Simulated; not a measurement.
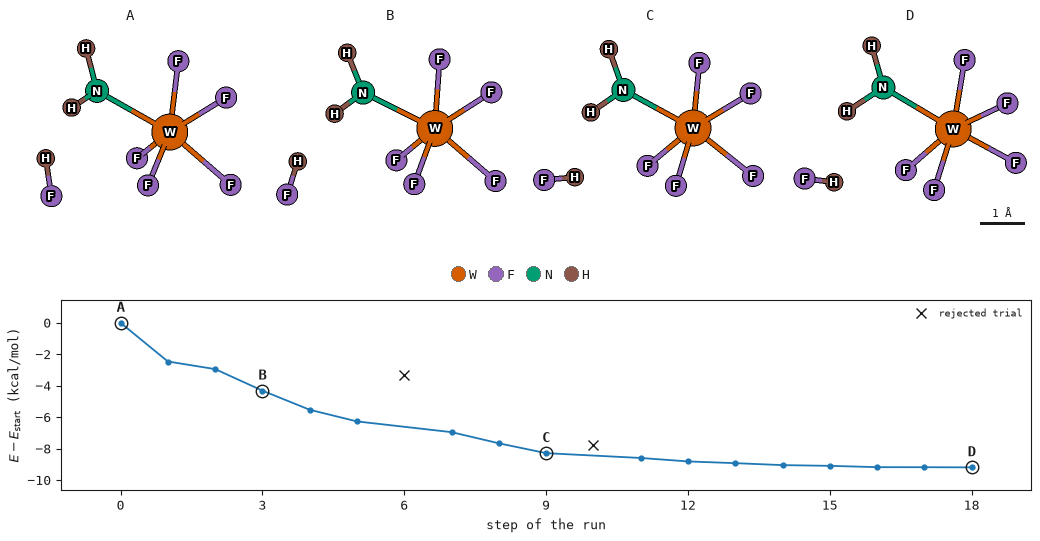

Frames of a relaxation of WNH3F6, marked on the history of the run. Style: ball-and-stick. Shown at a tilt.

The run was meant to prepare an end point of a later path (reaction) calculation, from a guessed geometry; whether the relaxed structure still is that end point isn't judged here.

Computed with RKS PBE/def2-SVP.

The input:
```yaml
crystal:
  periodic: [false, false, false]
  atoms:
    - { symbol: W, position_ang: [0.189795, 0.201836, -0.267086] }
    - { symbol: F, position_ang: [0.806111, -0.02896, 2.725587] }
    - { symbol: F, position_ang: [1.580564, -0.86852, 0.349577] }
    - { symbol: F, position_ang: [-0.743744, 1.705451, -0.881645] }
    - { symbol: F, position_ang: [-1.164653, 0.165537, 1.031454] }
    - { symbol: F, position_ang: [-0.63601, -1.384381, -0.863736] }
    - { symbol: F, position_ang: [0.921304, 0.259567, -1.990677] }
    - { symbol: "N", position_ang: [1.360369, 1.620283, 0.606464] }
    - { symbol: H, position_ang: [2.244487, 1.411517, 1.083307] }
    - { symbol: H, position_ang: [1.204588, 2.627666, 0.480659] }
    - { symbol: H, position_ang: [0.529389, 0.844804, 2.559095] }
basis:
  gaussian: { orbitals: def2-SVP }
hamiltonian:
  xc: pbe
relax:
  f_tol: 0.03
  max_steps: 50
```

Run as
```bash
dft run input.yaml --threads 4 --pin off --max-ram 5120MiB --backend cpu --events-out ev --progress --plain --runs-dir out
```

### What happens along the run?

The energy falls by 9.18 kcal/mol in 16 accepted moves (18 points after the start). Largest force component: 0.98 eV/Å at the start, 0.021 eV/Å at the end. The line search rejected the trial steps at points 6, 10 of the run, counted from 0. The largest move after the best rigid fit is that of F2, 0.75 Å. Largest moves by element: F 0.75 Å, H 0.59 Å, N 0.16 Å, W 0.16 Å. Among the contacts that change: W1–F2 3.064 → 3.563 Å, W1–H11 2.918 → 3.047 Å, W1–N8 2.036 → 1.943 Å, W1–F5 1.877 → 1.927 Å. Bond angles that change, for instance: F4–W1–F6 110.7° → 88.0°, F3–W1–F5 107.4° → 85.7°, F4–W1–F5 83.3° → 97.5°. From step 0 to 3: F2 moves most (0.55 Å), energy −4.31 kcal/mol. From step 3 to 9: H11 moves most (0.55 Å), energy −3.97 kcal/mol. From step 9 to 18: F6 moves most (0.39 Å), energy −0.90 kcal/mol.

```csv
step,"E − E(0), kcal/mol","largest force component, eV/Å",note
0,0.00,0.9847,
1,-2.46,0.7751,
2,-2.94,1.3720,
3,-4.31,0.5494,
4,-5.52,0.2877,
5,-6.26,0.3276,
6,-3.30,3.1434,rejected
7,-6.95,0.3586,
8,-7.66,0.4022,
9,-8.28,0.1786,
10,-7.76,0.3562,rejected
11,-8.59,0.1171,
12,-8.81,0.1119,
13,-8.92,0.2265,
14,-9.04,0.1681,
15,-9.09,0.2247,
16,-9.17,0.0558,
17,-9.18,0.0503,
18,-9.18,0.0214,
```

Limits of the set-up: the start holds two separate molecules, 2.3 Å apart at their closest, whose relative position is a soft coordinate and is computed without a dispersion correction.

Cost: the PBE/def2-SVP relaxation behind this (11 atoms in its input) took 36 s (wall time) on 4 threads of Arm Neoverse V2, with a peak memory of 0.22 GiB. The host was shared, and the program was a development build.
